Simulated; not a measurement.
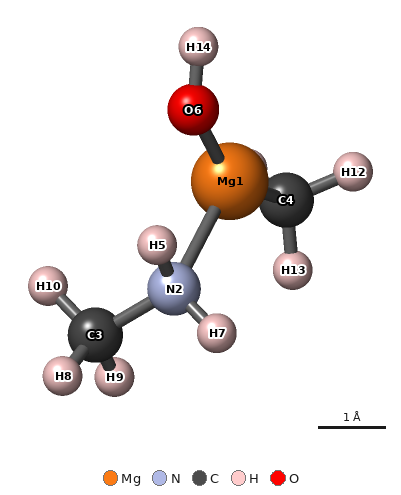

The input geometry (ball-and-stick view, seen at a tilt; atoms are numbered from 1 in the order of the input). Sticks mark near contacts. Bond lengths as drawn: C–H 1.09 to 1.10 Å, C–Mg 2.10 Å, C–N 1.47 Å, H–N 1.02 Å, H–O 0.96 Å, Mg–N 2.18 Å and Mg–O 1.85 Å.

Run report: C₂H₉MgNO, molecular dynamics (part 1 of 3)

- system: C₂H₉MgNO
- method: RKS r2SCANh-D4/6-31G*

It belongs to a series of runs on one base structure; here: dynamics from the highest image of the converged band. Figures and captions count atoms from 1; the log counts them from 0 in places.

Input file:
```yaml
crystal:
  periodic: [false, false, false]
  atoms:
    - { symbol: Mg, position_ang: [-0.62175, 0.900352, -0.011866] }
    - { symbol: "N", position_ang: [1.143256, -0.177539, 0.66671] }
    - { symbol: C, position_ang: [1.114365, -1.647952, 0.664702] }
    - { symbol: C, position_ang: [-1.329674, 0.811636, -1.987719] }
    - { symbol: H, position_ang: [1.009258, 0.188509, 1.613249] }
    - { symbol: O, position_ang: [-0.763192, 1.455084, 1.745524] }
    - { symbol: H, position_ang: [2.049276, 0.151829, 0.343368] }
    - { symbol: H, position_ang: [1.928602, -2.095346, 1.24626] }
    - { symbol: H, position_ang: [1.173769, -2.008665, -0.364422] }
    - { symbol: H, position_ang: [0.164723, -1.982595, 1.088734] }
    - { symbol: H, position_ang: [-2.302473, 0.30602, -2.057609] }
    - { symbol: H, position_ang: [-1.477554, 1.809324, -2.422879] }
    - { symbol: H, position_ang: [-0.657102, 0.276332, -2.671964] }
    - { symbol: H, position_ang: [-1.431504, 2.01301, 2.147912] }
basis:
  gaussian: { orbitals: "6-31G*" }
hamiltonian:
  xc: r2scanh
  dispersion: d4
md:
  timestep: 0.5
  n_steps: 200
  ensemble: nve
  temperature: 100.0
  initial_velocities: maxwell_boltzmann
  seed: 5154
```

Launched with:
```bash
dft run input.yaml --threads 2 --pin off --max-ram 3072MiB --backend cpu --events-out ev --progress --plain --runs-dir out
```

Log:
```
Engine: dft, x86_64-unknown-linux-gnu
Functional definition: r2SCANh
  parameter a = 0.1
  parameter k0 = 0.174
  parameter k1 = 0.065
  parameter a1 = 4.9479
  exchange = (1 - a)*r2scan_x(k0 = k0, k1 = k1, a1 = a1) + a*exact_x
  correlation = r2scan_c
1084 factors; integrals over basis functions are off by at most 4.1e-4 eV
mean field evaluation 1: about -11184.2268 eV, gradient 8.4e1 eV
mean field evaluation 2: about -11148.3277 eV, gradient 1.5e2 eV
mean field evaluation 4: about -11198.5190 eV, gradient 7.8e0 eV
mean field evaluation 8: about -11198.6750 eV, gradient 1.6e-1 eV
mean field evaluation 16: about -11198.6751 eV, gradient 2.5e-5 eV
mean field -11198.67509573 eV, -411.5437190336 hartree, gradient 2.5e-5 eV, S^2 0.000000; 0 other end points of the search recorded, 0 dependent functions left out
the calculation of the forces begins
reference -11198.67511412 eV, -411.5437197092 hartree; 24, 24 occupied and 73, 73 virtual orbitals, 1084 factors
md step     0: t =     0.00 fs  T =   100.0 K  F+E_penalty+E_count = -11198.73575709 eV  E_kin = 0.155112 eV  conserved = -11198.58064509 eV  (26 SCF iters)
these checks for a lower state are left out or cut short: starts, cluster_reference, orbital_swaps, neighbouring_geometries, increment
1084 factors; integrals over basis functions are off by at most 4.1e-4 eV
mean field -11198.67296399 eV, -411.5436406935 hartree, gradient 5.7e-6 eV, S^2 0.000000; 0 other end points of the search recorded, 0 dependent functions left out
the calculation of the forces begins
reference -11198.67298238 eV, -411.5436413694 hartree; 24, 24 occupied and 73, 73 virtual orbitals, 1084 factors
md step     1: t =     0.50 fs  T =    98.6 K  F+E_penalty+E_count = -11198.73361628 eV  E_kin = 0.153010 eV  conserved = -11198.58060663 eV  (30 SCF iters, 7 dispersion substeps)
[... from here on the SCF iterations and repeated set-up lines of each step are left out, up to the last step ...]
md step     2: t =     1.00 fs  T =    94.9 K  F+E_penalty+E_count = -11198.72777145 eV  E_kin = 0.147267 eV  conserved = -11198.58050442 eV  (24 SCF iters, 7 dispersion substeps)
md step     3: t =     1.50 fs  T =    89.9 K  F+E_penalty+E_count = -11198.71981905 eV  E_kin = 0.139444 eV  conserved = -11198.58037489 eV  (23 SCF iters, 7 dispersion substeps)
md step     4: t =     2.00 fs  T =    84.8 K  F+E_penalty+E_count = -11198.71178223 eV  E_kin = 0.131518 eV  conserved = -11198.58026374 eV  (23 SCF iters, 7 dispersion substeps)
md step     5: t =     2.50 fs  T =    80.7 K  F+E_penalty+E_count = -11198.70540087 eV  E_kin = 0.125193 eV  conserved = -11198.58020758 eV  (22 SCF iters, 7 dispersion substeps)
md step     6: t =     3.00 fs  T =    78.2 K  F+E_penalty+E_count = -11198.70156028 eV  E_kin = 0.121340 eV  conserved = -11198.58022022 eV  (23 SCF iters, 7 dispersion substeps)
md step     7: t =     3.50 fs  T =    77.2 K  F+E_penalty+E_count = -11198.70007371 eV  E_kin = 0.119785 eV  conserved = -11198.58028879 eV  (23 SCF iters, 7 dispersion substeps)
md step     8: t =     4.00 fs  T =    77.0 K  F+E_penalty+E_count = -11198.69987780 eV  E_kin = 0.119496 eV  conserved = -11198.58038137 eV  (23 SCF iters, 7 dispersion substeps)
md step     9: t =     4.50 fs  T =    76.8 K  F+E_penalty+E_count = -11198.69952726 eV  E_kin = 0.119066 eV  conserved = -11198.58046089 eV  (23 SCF iters, 7 dispersion substeps)
md step    10: t =     5.00 fs  T =    75.6 K  F+E_penalty+E_count = -11198.69777461 eV  E_kin = 0.117276 eV  conserved = -11198.58049839 eV  (23 SCF iters, 7 dispersion substeps)
md step    11: t =     5.50 fs  T =    73.2 K  F+E_penalty+E_count = -11198.69402433 eV  E_kin = 0.113542 eV  conserved = -11198.58048209 eV  (23 SCF iters, 7 dispersion substeps)
md step    12: t =     6.00 fs  T =    69.7 K  F+E_penalty+E_count = -11198.68852411 eV  E_kin = 0.108106 eV  conserved = -11198.58041847 eV  (23 SCF iters, 7 dispersion substeps)
md step    13: t =     6.50 fs  T =    65.7 K  F+E_penalty+E_count = -11198.68226291 eV  E_kin = 0.101934 eV  conserved = -11198.58032935 eV  (23 SCF iters, 7 dispersion substeps)
md step    14: t =     7.00 fs  T =    62.1 K  F+E_penalty+E_count = -11198.67662892 eV  E_kin = 0.096385 eV  conserved = -11198.58024426 eV  (23 SCF iters, 7 dispersion substeps)
md step    15: t =     7.50 fs  T =    59.8 K  F+E_penalty+E_count = -11198.67294625 eV  E_kin = 0.092755 eV  conserved = -11198.58019115 eV  (23 SCF iters, 7 dispersion substeps)
md step    16: t =     8.00 fs  T =    59.2 K  F+E_penalty+E_count = -11198.67204001 eV  E_kin = 0.091853 eV  conserved = -11198.58018692 eV  (23 SCF iters, 7 dispersion substeps)
md step    17: t =     8.50 fs  T =    60.4 K  F+E_penalty+E_count = -11198.67397282 eV  E_kin = 0.093741 eV  conserved = -11198.58023201 eV  (23 SCF iters, 7 dispersion substeps)
md step    18: t =     9.00 fs  T =    63.0 K  F+E_penalty+E_count = -11198.67803914 eV  E_kin = 0.097729 eV  conserved = -11198.58031061 eV  (23 SCF iters, 7 dispersion substeps)
md step    19: t =     9.50 fs  T =    66.2 K  F+E_penalty+E_count = -11198.68301104 eV  E_kin = 0.102614 eV  conserved = -11198.58039725 eV  (24 SCF iters, 7 dispersion substeps)
md step    20: t =    10.00 fs  T =    69.0 K  F+E_penalty+E_count = -11198.68753471 eV  E_kin = 0.107069 eV  conserved = -11198.58046614 eV  (23 SCF iters, 7 dispersion substeps)
md step    21: t =    10.50 fs  T =    70.9 K  F+E_penalty+E_count = -11198.69053160 eV  E_kin = 0.110032 eV  conserved = -11198.58049968 eV  (23 SCF iters, 7 dispersion substeps)
md step    22: t =    11.00 fs  T =    71.6 K  F+E_penalty+E_count = -11198.69147584 eV  E_kin = 0.110984 eV  conserved = -11198.58049218 eV  (27 SCF iters, 7 dispersion substeps)
md step    23: t =    11.50 fs  T =    70.9 K  F+E_penalty+E_count = -11198.69048574 eV  E_kin = 0.110036 eV  conserved = -11198.58044969 eV  (23 SCF iters, 7 dispersion substeps)
md step    24: t =    12.00 fs  T =    69.5 K  F+E_penalty+E_count = -11198.68823134 eV  E_kin = 0.107845 eV  conserved = -11198.58038678 eV  (23 SCF iters, 7 dispersion substeps)
md step    25: t =    12.50 fs  T =    67.9 K  F+E_penalty+E_count = -11198.68570447 eV  E_kin = 0.105382 eV  conserved = -11198.58032284 eV  (23 SCF iters, 7 dispersion substeps)
md step    26: t =    13.00 fs  T =    66.8 K  F+E_penalty+E_count = -11198.68391460 eV  E_kin = 0.103638 eV  conserved = -11198.58027700 eV  (23 SCF iters, 7 dispersion substeps)
md step    27: t =    13.50 fs  T =    66.6 K  F+E_penalty+E_count = -11198.68358688 eV  E_kin = 0.103324 eV  conserved = -11198.58026334 eV  (23 SCF iters, 7 dispersion substeps)
md step    28: t =    14.00 fs  T =    67.5 K  F+E_penalty+E_count = -11198.68493984 eV  E_kin = 0.104653 eV  conserved = -11198.58028697 eV  (24 SCF iters, 7 dispersion substeps)
md step    29: t =    14.50 fs  T =    69.2 K  F+E_penalty+E_count = -11198.68760737 eV  E_kin = 0.107266 eV  conserved = -11198.58034164 eV  (23 SCF iters, 7 dispersion substeps)
md step    30: t =    15.00 fs  T =    71.1 K  F+E_penalty+E_count = -11198.69073623 eV  E_kin = 0.110325 eV  conserved = -11198.58041127 eV  (23 SCF iters, 7 dispersion substeps)
md step    31: t =    15.50 fs  T =    72.7 K  F+E_penalty+E_count = -11198.69323807 eV  E_kin = 0.112764 eV  conserved = -11198.58047433 eV  (23 SCF iters, 7 dispersion substeps)
md step    32: t =    16.00 fs  T =    73.2 K  F+E_penalty+E_count = -11198.69412736 eV  E_kin = 0.113617 eV  conserved = -11198.58051012 eV  (24 SCF iters, 7 dispersion substeps)
md step    33: t =    16.50 fs  T =    72.4 K  F+E_penalty+E_count = -11198.69284618 eV  E_kin = 0.112341 eV  conserved = -11198.58050536 eV  (23 SCF iters, 7 dispersion substeps)
md step    34: t =    17.00 fs  T =    70.3 K  F+E_penalty+E_count = -11198.68947198 eV  E_kin = 0.109013 eV  conserved = -11198.58045930 eV  (23 SCF iters, 7 dispersion substeps)
md step    35: t =    17.50 fs  T =    67.3 K  F+E_penalty+E_count = -11198.68472761 eV  E_kin = 0.104342 eV  conserved = -11198.58038545 eV  (23 SCF iters, 7 dispersion substeps)
md step    36: t =    18.00 fs  T =    64.1 K  F+E_penalty+E_count = -11198.67976768 eV  E_kin = 0.099459 eV  conserved = -11198.58030831 eV  (23 SCF iters, 7 dispersion substeps)
md step    37: t =    18.50 fs  T =    61.6 K  F+E_penalty+E_count = -11198.67579425 eV  E_kin = 0.095539 eV  conserved = -11198.58025536 eV  (23 SCF iters, 7 dispersion substeps)
md step    38: t =    19.00 fs  T =    60.2 K  F+E_penalty+E_count = -11198.67363237 eV  E_kin = 0.093387 eV  conserved = -11198.58024570 eV  (23 SCF iters, 7 dispersion substeps)
md step    39: t =    19.50 fs  T =    60.1 K  F+E_penalty+E_count = -11198.67343394 eV  E_kin = 0.093152 eV  conserved = -11198.58028216 eV  (23 SCF iters, 7 dispersion substeps)
md step    40: t =    20.00 fs  T =    60.8 K  F+E_penalty+E_count = -11198.67463352 eV  E_kin = 0.094283 eV  conserved = -11198.58035013 eV  (23 SCF iters, 7 dispersion substeps)
md step    41: t =    20.50 fs  T =    61.7 K  F+E_penalty+E_count = -11198.67617357 eV  E_kin = 0.095749 eV  conserved = -11198.58042408 eV  (23 SCF iters, 7 dispersion substeps)
md step    42: t =    21.00 fs  T =    62.2 K  F+E_penalty+E_count = -11198.67690023 eV  E_kin = 0.096422 eV  conserved = -11198.58047782 eV  (23 SCF iters, 7 dispersion substeps)
md step    43: t =    21.50 fs  T =    61.6 K  F+E_penalty+E_count = -11198.67597149 eV  E_kin = 0.095478 eV  conserved = -11198.58049366 eV  (23 SCF iters, 7 dispersion substeps)
md step    44: t =    22.00 fs  T =    59.7 K  F+E_penalty+E_count = -11198.67313669 eV  E_kin = 0.092670 eV  conserved = -11198.58046712 eV  (23 SCF iters, 7 dispersion substeps)
md step    45: t =    22.50 fs  T =    57.0 K  F+E_penalty+E_count = -11198.66881060 eV  E_kin = 0.088404 eV  conserved = -11198.58040666 eV  (23 SCF iters, 7 dispersion substeps)
md step    46: t =    23.00 fs  T =    53.9 K  F+E_penalty+E_count = -11198.66393894 eV  E_kin = 0.083608 eV  conserved = -11198.58033119 eV  (27 SCF iters, 7 dispersion substeps)
md step    47: t =    23.50 fs  T =    51.2 K  F+E_penalty+E_count = -11198.65970272 eV  E_kin = 0.079439 eV  conserved = -11198.58026396 eV  (23 SCF iters, 7 dispersion substeps)
md step    48: t =    24.00 fs  T =    49.6 K  F+E_penalty+E_count = -11198.65715316 eV  E_kin = 0.076927 eV  conserved = -11198.58022570 eV  (24 SCF iters, 7 dispersion substeps)
md step    49: t =    24.50 fs  T =    49.4 K  F+E_penalty+E_count = -11198.65688807 eV  E_kin = 0.076660 eV  conserved = -11198.58022776 eV  (24 SCF iters, 7 dispersion substeps)
md step    50: t =    25.00 fs  T =    50.7 K  F+E_penalty+E_count = -11198.65887526 eV  E_kin = 0.078607 eV  conserved = -11198.58026835 eV  (24 SCF iters, 7 dispersion substeps)
md step    51: t =    25.50 fs  T =    53.0 K  F+E_penalty+E_count = -11198.66248104 eV  E_kin = 0.082148 eV  conserved = -11198.58033351 eV  (24 SCF iters, 7 dispersion substeps)
md step    52: t =    26.00 fs  T =    55.6 K  F+E_penalty+E_count = -11198.66668779 eV  E_kin = 0.086285 eV  conserved = -11198.58040258 eV  (23 SCF iters, 7 dispersion substeps)
md step    53: t =    26.50 fs  T =    58.0 K  F+E_penalty+E_count = -11198.67041581 eV  E_kin = 0.089960 eV  conserved = -11198.58045536 eV  (23 SCF iters, 7 dispersion substeps)
md step    54: t =    27.00 fs  T =    59.5 K  F+E_penalty+E_count = -11198.67283780 eV  E_kin = 0.092359 eV  conserved = -11198.58047850 eV  (23 SCF iters, 7 dispersion substeps)
md step    55: t =    27.50 fs  T =    60.0 K  F+E_penalty+E_count = -11198.67359258 eV  E_kin = 0.093125 eV  conserved = -11198.58046753 eV  (23 SCF iters, 7 dispersion substeps)
md step    56: t =    28.00 fs  T =    59.6 K  F+E_penalty+E_count = -11198.67285568 eV  E_kin = 0.092429 eV  conserved = -11198.58042711 eV  (23 SCF iters, 7 dispersion substeps)
md step    57: t =    28.50 fs  T =    58.6 K  F+E_penalty+E_count = -11198.67126416 eV  E_kin = 0.090894 eV  conserved = -11198.58037000 eV  (23 SCF iters, 7 dispersion substeps)
md step    58: t =    29.00 fs  T =    57.6 K  F+E_penalty+E_count = -11198.66971707 eV  E_kin = 0.089403 eV  conserved = -11198.58031380 eV  (23 SCF iters, 7 dispersion substeps)
md step    59: t =    29.50 fs  T =    57.3 K  F+E_penalty+E_count = -11198.66909477 eV  E_kin = 0.088817 eV  conserved = -11198.58027763 eV  (23 SCF iters, 7 dispersion substeps)
md step    60: t =    30.00 fs  T =    57.8 K  F+E_penalty+E_count = -11198.66995947 eV  E_kin = 0.089683 eV  conserved = -11198.58027629 eV  (23 SCF iters, 7 dispersion substeps)
md step    61: t =    30.50 fs  T =    59.3 K  F+E_penalty+E_count = -11198.67232628 eV  E_kin = 0.092012 eV  conserved = -11198.58031439 eV  (23 SCF iters, 7 dispersion substeps)
md step    62: t =    31.00 fs  T =    61.4 K  F+E_penalty+E_count = -11198.67559256 eV  E_kin = 0.095209 eV  conserved = -11198.58038333 eV  (23 SCF iters, 7 dispersion substeps)
md step    63: t =    31.50 fs  T =    63.3 K  F+E_penalty+E_count = -11198.67867263 eV  E_kin = 0.098210 eV  conserved = -11198.58046286 eV  (24 SCF iters, 7 dispersion substeps)
md step    64: t =    32.00 fs  T =    64.3 K  F+E_penalty+E_count = -11198.68031487 eV  E_kin = 0.099788 eV  conserved = -11198.58052710 eV  (23 SCF iters, 7 dispersion substeps)
md step    65: t =    32.50 fs  T =    63.8 K  F+E_penalty+E_count = -11198.67950723 eV  E_kin = 0.098954 eV  conserved = -11198.58055287 eV  (24 SCF iters, 7 dispersion substeps)
md step    66: t =    33.00 fs  T =    61.4 K  F+E_penalty+E_count = -11198.67583824 eV  E_kin = 0.095310 eV  conserved = -11198.58052846 eV  (23 SCF iters, 7 dispersion substeps)
md step    67: t =    33.50 fs  T =    57.5 K  F+E_penalty+E_count = -11198.66968327 eV  E_kin = 0.089225 eV  conserved = -11198.58045793 eV  (23 SCF iters, 7 dispersion substeps)
md step    68: t =    34.00 fs  T =    52.7 K  F+E_penalty+E_count = -11198.66214096 eV  E_kin = 0.081780 eV  conserved = -11198.58036112 eV  (24 SCF iters, 7 dispersion substeps)
md step    69: t =    34.50 fs  T =    48.0 K  F+E_penalty+E_count = -11198.65472156 eV  E_kin = 0.074453 eV  conserved = -11198.58026819 eV  (23 SCF iters, 7 dispersion substeps)
md step    70: t =    35.00 fs  T =    44.3 K  F+E_penalty+E_count = -11198.64887452 eV  E_kin = 0.068665 eV  conserved = -11198.58020988 eV  (27 SCF iters, 7 dispersion substeps)
md step    71: t =    35.50 fs  T =    42.1 K  F+E_penalty+E_count = -11198.64550789 eV  E_kin = 0.065301 eV  conserved = -11198.58020654 eV  (23 SCF iters, 7 dispersion substeps)
md step    72: t =    36.00 fs  T =    41.5 K  F+E_penalty+E_count = -11198.64467129 eV  E_kin = 0.064411 eV  conserved = -11198.58025983 eV  (23 SCF iters, 7 dispersion substeps)
md step    73: t =    36.50 fs  T =    42.0 K  F+E_penalty+E_count = -11198.64553168 eV  E_kin = 0.065181 eV  conserved = -11198.58035072 eV  (23 SCF iters, 7 dispersion substeps)
md step    74: t =    37.00 fs  T =    42.7 K  F+E_penalty+E_count = -11198.64667204 eV  E_kin = 0.066227 eV  conserved = -11198.58044540 eV  (23 SCF iters, 7 dispersion substeps)
md step    75: t =    37.50 fs  T =    42.6 K  F+E_penalty+E_count = -11198.64661953 eV  E_kin = 0.066112 eV  conserved = -11198.58050737 eV  (23 SCF iters, 7 dispersion substeps)
md step    76: t =    38.00 fs  T =    41.2 K  F+E_penalty+E_count = -11198.64441409 eV  E_kin = 0.063903 eV  conserved = -11198.58051144 eV  (24 SCF iters, 7 dispersion substeps)
md step    77: t =    38.50 fs  T =    38.4 K  F+E_penalty+E_count = -11198.64000125 eV  E_kin = 0.059548 eV  conserved = -11198.58045347 eV  (23 SCF iters, 7 dispersion substeps)
md step    78: t =    39.00 fs  T =    34.8 K  F+E_penalty+E_count = -11198.63429442 eV  E_kin = 0.053942 eV  conserved = -11198.58035277 eV  (23 SCF iters, 7 dispersion substeps)
md step    79: t =    39.50 fs  T =    31.3 K  F+E_penalty+E_count = -11198.62887155 eV  E_kin = 0.048626 eV  conserved = -11198.58024553 eV  (23 SCF iters, 7 dispersion substeps)
md step    80: t =    40.00 fs  T =    29.2 K  F+E_penalty+E_count = -11198.62541070 eV  E_kin = 0.045239 eV  conserved = -11198.58017121 eV  (23 SCF iters, 7 dispersion substeps)
md step    81: t =    40.50 fs  T =    29.0 K  F+E_penalty+E_count = -11198.62507371 eV  E_kin = 0.044916 eV  conserved = -11198.58015770 eV  (22 SCF iters, 7 dispersion substeps)
md step    82: t =    41.00 fs  T =    30.9 K  F+E_penalty+E_count = -11198.62807135 eV  E_kin = 0.047861 eV  conserved = -11198.58021049 eV  (23 SCF iters, 7 dispersion substeps)
md step    83: t =    41.50 fs  T =    34.3 K  F+E_penalty+E_count = -11198.63357773 eV  E_kin = 0.053267 eV  conserved = -11198.58031069 eV  (23 SCF iters, 7 dispersion substeps)
md step    84: t =    42.00 fs  T =    38.4 K  F+E_penalty+E_count = -11198.64002494 eV  E_kin = 0.059602 eV  conserved = -11198.58042248 eV  (23 SCF iters, 7 dispersion substeps)
md step    85: t =    42.50 fs  T =    42.0 K  F+E_penalty+E_count = -11198.64566123 eV  E_kin = 0.065154 eV  conserved = -11198.58050713 eV  (23 SCF iters, 7 dispersion substeps)
```

The r2SCANh-D4/6-31G* dynamics run behind this (14 atoms in its input) needed 8.7 min on 2 threads of AMD EPYC 9R14 (Zen 4), with a peak memory of 0.27 GiB. The host was shared, and the program was a development build.
